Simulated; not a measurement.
# ScBSbP3: a trial structure relaxed, part 3 of 4

Aim: relax a trial structure of ScBSbP3 and see where it ends.

DFT PBE, scalar-relativistic, plane waves, PAW. The steps go on from the part before.

## (5) Relaxation on the finer mesh

The end of the coarse run is made exact in the group found at a tolerance of 0.06 Å and reduced to its primitive cell.

The input, input.yaml:

```yaml
crystal:
  lattice:
    - [4.219962861, 0.0, 0.0]
    - [0.0, 4.6410043703, 0.0]
    - [0.0, 0.0, 6.8765192941]
  atoms:
    - { symbol: Sc, position: [0.0, 0.0, 0.0] }
    - { symbol: B, position: [0.0, 0.0, 0.5] }
    - { symbol: Sb, position: [0.5, 0.0, 0.5] }
    - { symbol: P, position: [0.5, 0.5, 0.6783145374] }
    - { symbol: P, position: [0.5, 0.5, 0.3216854626] }
    - { symbol: P, position: [0.5, 0.5, 0.0] }
basis:
  ecutwfc: 420
kpoints:
  mp_grid: { grid: [10, 8, 6] }
hamiltonian:
  xc: pbe
scf:
  occupations: { method: gaussian, width: 0.1 }
output:
  forces: true
  stress: true
  eigenvalues: true
  write_density: true
  write_potential: true
  elf: true
  volumetric_format: npy
relax:
  adjacent_minimum: "off"
  f_tol: 0.01
  max_steps: 80
  cell: { stress_tol: 0.05 }
```

Launch:

```
$ dft run input.yaml --threads 1 --pin off --max-ram 2560MiB --backend cpu --events-out ev --progress --plain --runs-dir out
```

The log of the run:

```text
Warning: RAYON_NUM_THREADS=1 ignored (pool sized by the plan → 1); use --threads N
[... 11 set-up lines as earlier in the session ...]
Crystal: 6 atoms, lattice volume = 134.676 Å³
Basis set: ecut = 420 eV, 2627 PW (Γ), exchange–correlation on 60×64×96 points (8 copies of the dense FFT grid, shifted against one another)
Bands: 28, of which v1, the nominal top of the filled ones, is band 22 counted from 1 (21 counted from 0)
[... 1 set-up line as earlier in the session ...]
Space group: Pmmm (ITA 47), of the structure as read, at distance tolerance 5.1e-5 Å
k-points: 120 of 480
[... 12 set-up lines as earlier in the session ...]
SCF iter   1: F=—  HF=-11037.716759 eV  |F-HF|=—  |Δ(HF+E_count)|=         —  Δρ=6.54e-3  dr2=9.60e-2  ethr=1.77e-3  ⟨swp⟩=7.0  Hψ=17352  notcnv=0
preconditioner: auto → Kerker (q_TF=auto, 2.264 Å⁻¹)  [metal: Δε(μ)=0.005 eV  Ē_g=6.390 eV  σ=0.100 eV  W_gap=0.03  n_scr=28 (ndim 8)  ℏωp=16.3 eV  f_vac=0.000  D(μ)=4.37/eV (n_scr^D=36)]
SCF iter   2: F=—  HF=-11037.705153 eV  |F-HF|=—  |Δ(HF+E_count)|=   1.16e-2  Δρ=3.53e-3  dr2=2.75e-2  ethr=2.18e-4  ⟨swp⟩=1.8  Hψ=4865  notcnv=0  defer=15
SCF iter   3: F=—  HF=-11037.701140 eV  |F-HF|=—  |Δ(HF+E_count)|=   4.01e-3  Δρ=5.56e-4  dr2=9.48e-4  ethr=6.25e-5  ⟨swp⟩=2.0  Hψ=4291  notcnv=0  defer=15
SCF iter   4: F=—  HF=-11037.701085 eV  |F-HF|=—  |Δ(HF+E_count)|=   5.44e-5  Δρ=2.23e-4  dr2=1.53e-4  ethr=2.15e-6  ⟨swp⟩=2.3  Hψ=4761  notcnv=0  defer=15
SCF iter   5: F=—  HF=-11037.701073 eV  |F-HF|=—  |Δ(HF+E_count)|=   1.18e-5  Δρ=8.37e-5  dr2=2.51e-5  ethr=3.49e-7  ⟨swp⟩=2.5  Hψ=5186  notcnv=0  defer=15
SCF iter   6: F=—  HF=-11037.701004 eV  |F-HF|=—  |Δ(HF+E_count)|=   6.90e-5  Δρ=2.49e-5  dr2=1.58e-6  ethr=5.71e-8  ⟨swp⟩=2.3  Hψ=4806  notcnv=0  defer=24
SCF iter   7: F=—  HF=-11037.701005 eV  |F-HF|=—  |Δ(HF+E_count)|=   1.01e-6  Δρ=8.83e-6  dr2=1.47e-7  ethr=3.60e-9  ⟨swp⟩=2.6  Hψ=6069  notcnv=0  defer=25
SCF iter   8: F=-11037.701006 eV  HF=-11037.701006 eV  |F-HF|=2.94e-9  |Δ(HF+E_count)|=   1.39e-7  Δρ=1.78e-6  dr2=4.67e-9  ethr=2.27e-10  ⟨swp⟩=15.2  Hψ=26314  notcnv=0
SCF 1 converged in 8 iterations: F = -11037.701006 eV  dr2 = 4.67e-9
relax step   1: F+E_penalty+E_count = -11037.70100557 eV  Δ(F+E_penalty+E_count) = +0.000e0 eV  max|allowed force component| = 2.358e-1 eV/Å  Δτ_max = 0.0000 Å  P = +0.711 GPa  Ω = 134.676 Å³  (8 SCF iters, dr2 threshold 1.00e-7 eV, accepted)
Crystal: 6 atoms, lattice volume = 135.626 Å³
Basis set: ecut = 420 eV, 2667 PW (Γ), exchange–correlation on 60×64×96 points (8 copies of the dense FFT grid, shifted against one another)
[... 2 set-up lines as earlier in the session ...]
iter 1 solved again at ethr=2.50e-5 eV; its pass at ethr=3.10e-3 eV (dr2=1.10e-2 eV) is discarded
SCF iter   1: F=—  HF=-11037.721819 eV  |F-HF|=—  |Δ(HF+E_count)|=         —  Δρ=1.60e-3  dr2=1.11e-2  ethr=2.50e-5  ⟨swp⟩=2.3  Hψ=19106  notcnv=0
preconditioner: auto → Kerker (q_TF=auto, 2.262 Å⁻¹)  [metal: Δε(μ)=0.003 eV  Ē_g=6.307 eV  σ=0.100 eV  W_gap=0.02  n_scr=28 (ndim 8)  ℏωp=16.3 eV  f_vac=0.000  D(μ)=4.42/eV (n_scr^D=36)]
SCF iter   2: F=—  HF=-11037.720483 eV  |F-HF|=—  |Δ(HF+E_count)|=   1.34e-3  Δρ=7.33e-4  dr2=2.33e-3  ethr=2.50e-5  ⟨swp⟩=1.5  Hψ=3446  notcnv=0
SCF iter   3: F=—  HF=-11037.720149 eV  |F-HF|=—  |Δ(HF+E_count)|=   3.34e-4  Δρ=1.29e-4  dr2=3.05e-5  ethr=5.30e-6  ⟨swp⟩=2.0  Hψ=4193  notcnv=0
SCF iter   4: F=—  HF=-11037.720070 eV  |F-HF|=—  |Δ(HF+E_count)|=   7.91e-5  Δρ=3.86e-5  dr2=7.12e-6  ethr=6.94e-8  ⟨swp⟩=2.7  Hψ=5115  notcnv=0
SCF iter   5: F=—  HF=-11037.720070 eV  |F-HF|=—  |Δ(HF+E_count)|=   5.99e-7  Δρ=1.42e-5  dr2=6.89e-7  ethr=1.62e-8  ⟨swp⟩=2.0  Hψ=4269  notcnv=0
SCF iter   6: F=-11037.720070 eV  HF=-11037.720070 eV  |F-HF|=3.23e-8  |Δ(HF+E_count)|=   2.16e-8  Δρ=4.71e-6  dr2=8.12e-8  ethr=1.36e-9  ⟨swp⟩=13.4  Hψ=26570  notcnv=0
SCF 2 converged in 6 iterations: F = -11037.720070 eV  dr2 = 8.12e-8
relax step   2: F+E_penalty+E_count = -11037.72006967 eV  Δ(F+E_penalty+E_count) = -1.906e-2 eV  max|allowed force component| = 2.461e-1 eV/Å  Δτ_max = 0.0114 Å  P = +0.348 GPa  Ω = 135.626 Å³  energy of the carried Pulay correction = -2.345e-4 eV  (6 SCF iters, dr2 threshold 6.00e-7 eV, accepted)
Crystal: 6 atoms, lattice volume = 142.025 Å³
Basis set: ecut = 420 eV, 2797 PW (Γ), exchange–correlation on 60×64×96 points (8 copies of the dense FFT grid, shifted against one another)
iter 1 solved again at ethr=4.23e-4 eV; its pass at ethr=3.10e-3 eV (dr2=1.86e-1 eV) is discarded
SCF iter   1: F=—  HF=-11037.851161 eV  |F-HF|=—  |Δ(HF+E_count)|=         —  Δρ=7.09e-3  dr2=1.85e-1  ethr=4.23e-4  ⟨swp⟩=1.7  Hψ=22739  notcnv=0
preconditioner: auto → Kerker (q_TF=auto, 2.244 Å⁻¹)  [metal: Δε(μ)=0.002 eV  Ē_g=6.187 eV  σ=0.100 eV  W_gap=0.01  n_scr=36 (ndim 8)  ℏωp=15.9 eV  f_vac=0.000  D(μ)=4.09/eV (n_scr^D=36)]
SCF iter   2: F=—  HF=-11037.825450 eV  |F-HF|=—  |Δ(HF+E_count)|=   2.57e-2  Δρ=3.27e-3  dr2=3.59e-2  ethr=4.21e-4  ⟨swp⟩=2.0  Hψ=3964  notcnv=0
SCF iter   3: F=—  HF=-11037.819342 eV  |F-HF|=—  |Δ(HF+E_count)|=   6.11e-3  Δρ=7.03e-4  dr2=1.03e-3  ethr=8.16e-5  ⟨swp⟩=2.0  Hψ=4416  notcnv=0
SCF iter   4: F=—  HF=-11037.819309 eV  |F-HF|=—  |Δ(HF+E_count)|=   3.26e-5  Δρ=1.85e-4  dr2=1.44e-4  ethr=2.34e-6  ⟨swp⟩=2.3  Hψ=5297  notcnv=0  defer=3
SCF iter   5: F=—  HF=-11037.819291 eV  |F-HF|=—  |Δ(HF+E_count)|=   1.81e-5  Δρ=7.67e-5  dr2=1.93e-5  ethr=3.28e-7  ⟨swp⟩=2.0  Hψ=4439  notcnv=0  defer=3
SCF iter   6: F=—  HF=-11037.819295 eV  |F-HF|=—  |Δ(HF+E_count)|=   3.68e-6  Δρ=2.20e-5  dr2=1.54e-6  ethr=4.38e-8  ⟨swp⟩=2.1  Hψ=4445  notcnv=0  defer=3
SCF iter   7: F=-11037.819296 eV  HF=-11037.819296 eV  |F-HF|=1.51e-8  |Δ(HF+E_count)|=   4.07e-7  Δρ=6.10e-6  dr2=1.01e-7  ethr=1.36e-9  ⟨swp⟩=15.2  Hψ=28028  notcnv=0
the search or the solves at the SCF's close seem to have found levels that the self-consistency loop had missed (the run counts 1). By its estimate they hold under 1e-12 electrons; where the run keeps them, the occupations were computed again with them
SCF 3 converged in 7 iterations: F = -11037.819296 eV  dr2 = 1.01e-7
relax step   3: F+E_penalty+E_count = -11037.81929552 eV  Δ(F+E_penalty+E_count) = -9.923e-2 eV  max|allowed force component| = 3.373e-1 eV/Å  Δτ_max = 0.0817 Å  P = -2.078 GPa  Ω = 142.025 Å³  energy of the carried Pulay correction = -1.771e-3 eV  (7 SCF iters, dr2 threshold 6.00e-7 eV, accepted)
[... from here on, the SCF cycles and remarks between the steps are left out ...]
relax step   4: F+E_penalty+E_count = -11037.83580032 eV  Δ(F+E_penalty+E_count) = -1.650e-2 eV  max|allowed force component| = 3.762e-1 eV/Å  Δτ_max = 0.0473 Å  P = -3.183 GPa  Ω = 145.203 Å³  energy of the carried Pulay correction = -2.508e-3 eV  (6 SCF iters, dr2 threshold 6.00e-7 eV, accepted)
relax step   5: F+E_penalty+E_count = -11037.88838000 eV  Δ(F+E_penalty+E_count) = -5.258e-2 eV  max|allowed force component| = 1.947e-1 eV/Å  Δτ_max = 0.0784 Å  P = -2.636 GPa  Ω = 144.097 Å³  energy of the carried Pulay correction = -2.253e-3 eV  (6 SCF iters, dr2 threshold 6.00e-7 eV, accepted)
relax step   6: F+E_penalty+E_count = -11037.93310491 eV  Δ(F+E_penalty+E_count) = -4.472e-2 eV  max|allowed force component| = 4.131e-1 eV/Å  Δτ_max = 0.0572 Å  P = -2.919 GPa  Ω = 145.055 Å³  energy of the carried Pulay correction = -2.473e-3 eV  (6 SCF iters, dr2 threshold 6.00e-7 eV, accepted)
relax step   7: F+E_penalty+E_count = -11038.45940529 eV  Δ(F+E_penalty+E_count) = -5.263e-1 eV  max|allowed force component| = 1.011e-1 eV/Å  Δτ_max = 0.0308 Å  P = -1.609 GPa  Ω = 137.630 Å³  energy of the carried Pulay correction = -7.232e-4 eV  (7 SCF iters, dr2 threshold 6.00e-7 eV, accepted)
relax step   8: F+E_penalty+E_count = -11038.92711834 eV  Δ(F+E_penalty+E_count) = -4.677e-1 eV  max|allowed force component| = 2.284e-3 eV/Å  Δτ_max = 0.0484 Å  P = -0.519 GPa  Ω = 131.317 Å³  energy of the carried Pulay correction = +8.418e-4 eV  (7 SCF iters, dr2 threshold 6.00e-7 eV, accepted)
relax step   9: F+E_penalty+E_count = -11039.04456216 eV  Δ(F+E_penalty+E_count) = -1.174e-1 eV  max|allowed force component| = 1.446e-1 eV/Å  Δτ_max = 0.0577 Å  P = +0.462 GPa  Ω = 126.889 Å³  energy of the carried Pulay correction = +1.984e-3 eV  (7 SCF iters, dr2 threshold 6.00e-7 eV, accepted)
relax step  10: F+E_penalty+E_count = -11038.90754194 eV  Δ(F+E_penalty+E_count) = +1.370e-1 eV  max|allowed force component| = 4.371e-1 eV/Å  Δτ_max = 0.0452 Å  P = +0.992 GPa  Ω = 126.428 Å³  energy of the carried Pulay correction = +2.106e-3 eV  (6 SCF iters, dr2 threshold 6.00e-7 eV, rejected (line search))
relax step  11: F+E_penalty+E_count = -11039.05326693 eV  Δ(F+E_penalty+E_count) = -8.705e-3 eV  max|allowed force component| = 2.525e-2 eV/Å  Δτ_max = 0.0105 Å  P = -0.338 GPa  Ω = 128.179 Å³  energy of the carried Pulay correction = +1.648e-3 eV  (10 SCF iters, accepted)
relax step  12: F+E_penalty+E_count = -11039.05452864 eV  Δ(F+E_penalty+E_count) = -1.262e-3 eV  max|allowed force component| = 2.168e-3 eV/Å  Δτ_max = 0.0006 Å  P = +0.003 GPa  Ω = 127.652 Å³  energy of the carried Pulay correction = +1.785e-3 eV  (6 SCF iters, dr2 threshold 6.00e-7 eV, accepted)
relax step  13: F+E_penalty+E_count = -11039.12878948 eV  Δ(F+E_penalty+E_count) = -7.426e-2 eV  max|allowed force component| = 6.334e-3 eV/Å  Δτ_max = 0.0000 Å  P = +0.693 GPa  Ω = 127.652 Å³  stress off target by 1.91e0 GPa  SCF on the basis re-selected at this cell (its energy is not comparable with the rows above)  (7 SCF iters)
relax step  14: F+E_penalty+E_count = -11039.14019453 eV  Δ(F+E_penalty+E_count) = -1.141e-2 eV  max|allowed force component| = 1.851e-3 eV/Å  Δτ_max = 0.0105 Å  P = +0.195 GPa  Ω = 128.267 Å³  energy of the carried Pulay correction = -1.499e-4 eV  (6 SCF iters, dr2 threshold 6.00e-7 eV, accepted)
relax step  15: F+E_penalty+E_count = -11039.14046402 eV  Δ(F+E_penalty+E_count) = -2.695e-4 eV  max|allowed force component| = 1.420e-3 eV/Å  Δτ_max = 0.0009 Å  P = -0.014 GPa  Ω = 128.673 Å³  energy of the carried Pulay correction = -2.490e-4 eV  (6 SCF iters, dr2 threshold 3.18e-7 eV, accepted)
iter 1 solved again at ethr=3.58e-7 eV; its pass at ethr=3.10e-3 eV (dr2=1.58e-4 eV) is discarded
SCF iter   1: F=—  HF=-11039.140832 eV  |F-HF|=—  |Δ(HF+E_count)|=         —  Δρ=2.00e-5  dr2=6.71e-8  ethr=3.58e-7  ⟨swp⟩=4.3  Hψ=27406  notcnv=0
eigensolver tolerance schedule: the retry pair's looser diagonalisation over-reported the residual by 2349.58 of it (diagonalisation noise at 0.37 of the residual, at the tolerance the schedule requests for it); recorded, not acted on — ethr = c·dr2/N_el stays at c = 1.0e-1
preconditioner: auto → Kerker (q_TF=auto, 2.281 Å⁻¹)  [metal: Δε(μ)=0.010 eV  Ē_g=6.554 eV  σ=0.100 eV  W_gap=0.05  n_scr=22 (ndim 8)  ℏωp=16.7 eV  f_vac=0.000  D(μ)=3.29/eV (n_scr^D=20)]
SCF iter   2: F=—  HF=-11039.140758 eV  |F-HF|=—  |Δ(HF+E_count)|=   7.36e-5  Δρ=1.04e-5  dr2=1.67e-8  ethr=1.52e-10  ⟨swp⟩=3.6  Hψ=8027  notcnv=0
SCF iter   3: F=—  HF=-11039.140758 eV  |F-HF|=—  |Δ(HF+E_count)|=   2.14e-7  Δρ=1.45e-6  dr2=9.32e-10  ethr=3.80e-11  ⟨swp⟩=2.0  Hψ=5323  notcnv=0
SCF iter   4: F=—  HF=-11039.140758 eV  |F-HF|=—  |Δ(HF+E_count)|=   2.86e-9  Δρ=3.06e-7  dr2=1.78e-10  ethr=2.12e-12  ⟨swp⟩=2.1  Hψ=5771  notcnv=0
iter 5 did not close the SCF: its close was put off for the readings that it lacked (scf_convergence_deferred on its scf_iter line)
SCF iter   5: F=-11039.140758 eV  HF=-11039.140758 eV  |F-HF|=9.09e-12  |Δ(HF+E_count)|=  6.00e-11  Δρ=1.19e-7  dr2=4.17e-11  ethr=1.00e-12  ⟨swp⟩=1.2  Hψ=3381  notcnv=0
SCF iter   6: F=-11039.140758 eV  HF=-11039.140758 eV  |F-HF|=0.00e0  |Δ(HF+E_count)|=  1.46e-11  Δρ=3.45e-8  dr2=3.10e-12  ethr=1.00e-12  ⟨swp⟩=7.5  Hψ=18572  notcnv=0
SCF 16 converged in 6 iterations: F = -11039.140758 eV  dr2 = 3.10e-12
relax step  16: F+E_penalty+E_count = -11039.14075823 eV  Δ(F+E_penalty+E_count) = -2.942e-4 eV  max|allowed force component| = 1.485e-3 eV/Å  Δτ_max = 0.0000 Å  P = -0.013 GPa  Ω = 128.673 Å³  stress off target by 2.78e-2 GPa  SCF on the basis re-selected at this cell (its energy is not comparable with the rows above)  (6 SCF iters)
basis re-selected at this cell: Δ(F+E_penalty+E_count) = -2.942e-4 eV, ΔP = +0.002 GPa vs the last step (what re-selecting the basis moved, of the pressure what is left beyond the Pulay correction that the steps carried, after the strain that the cell walked since its last selection, with what the two solves' SCF thresholds leave and, on support functions, any second-order correction that the steps lacked; it is no measure of the basis error at this ecutwfc). This SCF's stress stands 2.78e-2 GPa from its target on what of the cell is left free (relax.cell.stress_tol is 5.00e-2 GPa) and its largest allowed force component is 1.48e-3 eV/Å (relax.f_tol is 1.00e-2 eV/Å): within both
SCF converged after 6 iterations
Free energy (F): -11039.140758 eV
Harris-Foulkes:  -11039.140758 eV  (|F-HF|=0.00e0)
Internal energy: -11039.124295 eV  (E = F + TS)
E sigma→0 (E₀):  -11039.132526 eV
Entropy (-TS):   -0.016463 eV (-2.744 meV/atom)
Fermi energy:    7.658766 eV
--- Per-component energies (eV) ---
  E_band       = -374.000612
  E_kinetic    = 715.928257
  E_local      = -3178.553177  (includes V_loc(G=0)·N_el)
  E_nonlocal   = 563.624197
  E_hartree    = 1302.468325
  E_xc         = -454.543791
  E_vxc        = -439.649250  (∫ρ·V_xc dr)
  E_paw        = -7320.006270  (= ΣΔE_a)
  E_vpaw       = -640.287326  (= ΣTr[D̂ρ^β])
  E_aug_tail   = 0.000016  (compensation charges beyond the density's cutoff)
  E_ewald      = -2668.041851
  E_smearing   = -0.016463  (= −TS)
  E_closure    = 0.000000  (closes the sum)
  Σ components = -11039.140758   (vs F -11039.140758, Δ=0.00e0)
--- Forces (eV/Å), atoms counted from 1 ---
  atom   1  Sc     0.00000000     0.00000000     0.00000000
  atom   2  B      0.00000000     0.00000000     0.00000000
  atom   3  Sb     0.00000000     0.00000000     0.00000000
  atom   4  P      0.00000000     0.00000000     0.00148483
  atom   5  P      0.00000000     0.00000000    -0.00148483
  atom   6  P      0.00000000     0.00000000     0.00000000
  max |Σ_I F_I| component: 2.17e-19 eV/Å
--- Stress (GPa, compression-positive) ---
       -0.027796       0.000000       0.000000
        0.000000      -0.010185       0.000000
        0.000000       0.000000      -0.000474
  P = ⅓ Tr σ = -0.0128 GPa (-0.128 kbar)
--- Band table (eV; the first three rows and the last of 120) ---
  k-point 0: bands = ["-42.8985", "-21.8735", "-21.8435", "-21.8344", "-21.7746", "-21.7541", "-21.6026", "-21.4562", "-21.3966", "-5.8678", "-4.3897", "-3.5116", "0.6708", "1.9940", "2.4198", "4.8365", "5.1345", "5.5583", "6.2087", "6.8402", "7.0859", "7.5326", "7.6536", "8.6474", "8.6556", "8.6693", "9.0040", "9.3019"]
  k-point 1: bands = ["-42.8985", "-21.8735", "-21.8435", "-21.8344", "-21.7747", "-21.7541", "-21.6026", "-21.4562", "-21.3966", "-5.8207", "-4.6461", "-3.1587", "0.1098", "2.4226", "2.5509", "4.7928", "5.1637", "5.5972", "6.3111", "6.8000", "6.8205", "7.5139", "7.8762", "8.3884", "8.5052", "8.6474", "9.1664", "9.3687"]
  k-point 2: bands = ["-42.8985", "-21.8735", "-21.8435", "-21.8344", "-21.7747", "-21.7541", "-21.6026", "-21.4562", "-21.3966", "-5.6869", "-5.0241", "-2.4897", "-0.7771", "2.4283", "3.3406", "4.7160", "5.2627", "5.6996", "6.4583", "6.5289", "6.7698", "7.1114", "7.9646", "8.2269", "8.3798", "8.6474", "9.3877", "9.4571"]
  k-point 119: bands = ["-42.8904", "-21.8640", "-21.8527", "-21.8077", "-21.7767", "-21.7701", "-21.5922", "-21.4957", "-21.4604", "-4.3349", "-2.7115", "-2.6329", "0.0051", "0.0715", "1.7862", "2.3718", "3.7228", "4.6173", "4.6349", "5.2103", "6.9601", "7.1925", "7.4506", "7.6166", "8.2388", "8.8964", "9.1224", "9.3117"]
--- Relaxed structure (14 steps of the walk, 13 accepted, 2 SCFs on fresh bases) ---
  F+E_penalty+E_count = -11039.14075823 eV   max|allowed force component| = 1.485e-3 eV/Å   (the final SCF, on the basis selected at the relaxed cell)
  cell:  # Å, volume = 128.6734 Å³
    - [4.214153430203169, 0.0, 0.0]
    - [0.0, 3.5269535664133196, 0.0]
    - [0.0, 0.0, 8.657222207859824]
  atoms:
    - { symbol: Sc, position: [6.863610358266886e-35, -6.916354703708029e-36, -2.5226766650174107e-19] }
    - { symbol: B, position: [-2.4245480746085615e-35, -6.916354703708029e-36, 0.49999999999999994] }
    - { symbol: Sb, position: [0.5, -6.916354703708029e-36, 0.49999999999999994] }
    - { symbol: P, position: [0.5, 0.49999999999999994, 0.7385867401640411] }
    - { symbol: P, position: [0.5, 0.49999999999999994, 0.26141325983595837] }
    - { symbol: P, position: [0.5, 0.49999999999999994, -2.5226766650174107e-19] }
```

It took 19 min on 1 thread of Intel Xeon at 2.50GHz (Skylake/Cascade Lake), shared host; peak memory 0.69 GiB.

Step by step:

```csv
step,energy from step 1 (eV/cell),largest force component (eV/Å),pressure (GPa),volume (Å³)
1,0.0000,0.2358,0.71,134.68
2,-0.0191,0.2461,0.35,135.63
3,-0.1183,0.3373,-2.08,142.03
4,-0.1348,0.3762,-3.18,145.20
5,-0.1874,0.1947,-2.64,144.10
6,-0.2321,0.4131,-2.92,145.05
7,-0.7584,0.1011,-1.61,137.63
8,-1.2261,0.0023,-0.52,131.32
9,-1.3436,0.1446,0.46,126.89
10,-1.2065,0.4371,0.99,126.43
11,-1.3523,0.0253,-0.34,128.18
12,-1.3535,0.0022,0.00,127.65
13,-1.4278,0.0063,0.69,127.65
14,-1.4392,0.0019,0.19,128.27
15,-1.4395,0.0014,-0.01,128.67
16,-1.4398,0.0015,-0.01,128.67
```

Step 1 is the start. Steps 13, 16 each repeat the geometry before them on a plane-wave basis chosen anew, so the energy can jump there without any move. Step 10 was tried and not accepted.

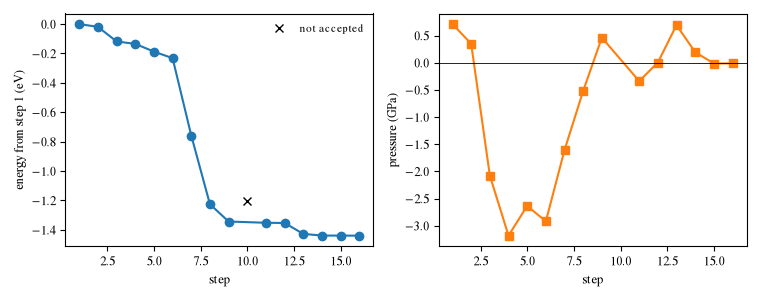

Energy and pressure along the relaxation.

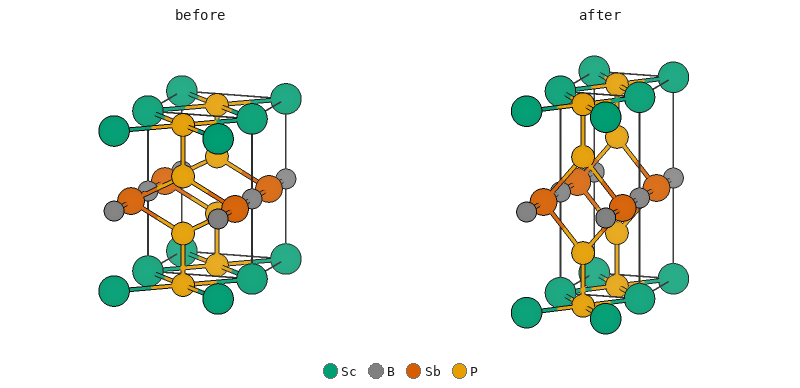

The structure before (left) and after (right) the relaxation, drawn at the same scale.

|  | before | after | change |
| --- | --- | --- | --- |
| a (Å) | 4.220 | 4.214 | -0.1 % |
| b (Å) | 4.641 | 3.527 | -24.0 % |
| c (Å) | 6.877 | 8.657 | +25.9 % |
| volume (Å³/atom) | 22.45 | 21.45 | -4.5 % |
| shortest distance (Å) | 2.110 | 2.107 | -0.1 % |
| space group (0.01 Å) | Pmmm | Pmmm | same |

The run keeps the 8 symmetry operations of the start, so it could not have lowered the symmetry.

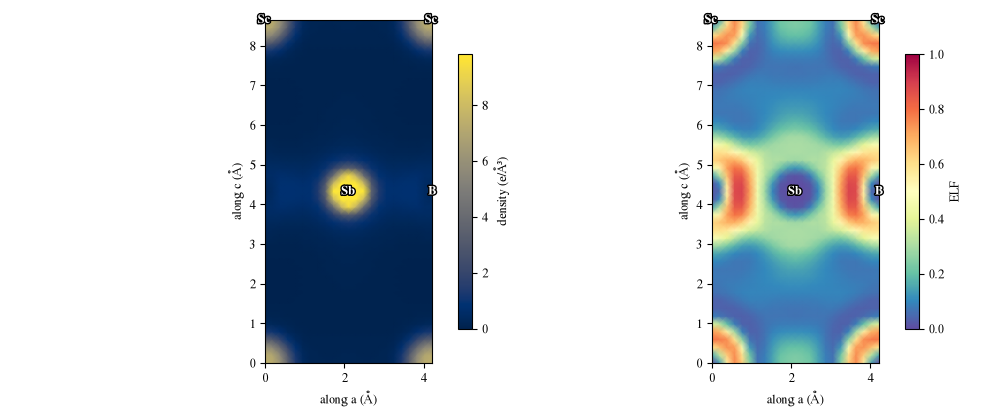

Density (left) and ELF (right) in a lattice plane of the grid's cell (edges 4.21 and 8.66 Å, at 1.000 of the third edge), which holds Sc and B and Sb. Only atoms in the plane are labelled; the density scale stops at 9.83 e/Å³. Both are smooth fields of the valence electrons: close to the nuclei they are not physical.

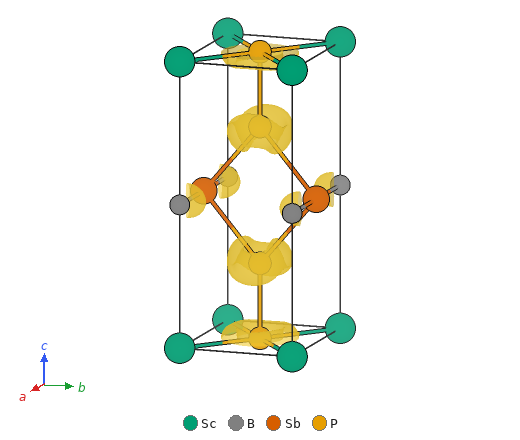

Surface of ELF = 0.82, drawn in one cell.

Outside the cores ELF peaks at 0.88 on the B–Sb line, 0.8 Å from B; 0.88 in the shell around P, 0.9 Å from P; 0.87 beside P, off the lines to its neighbours, 0.8 Å from P.

(Continued in part 4 of 4.)
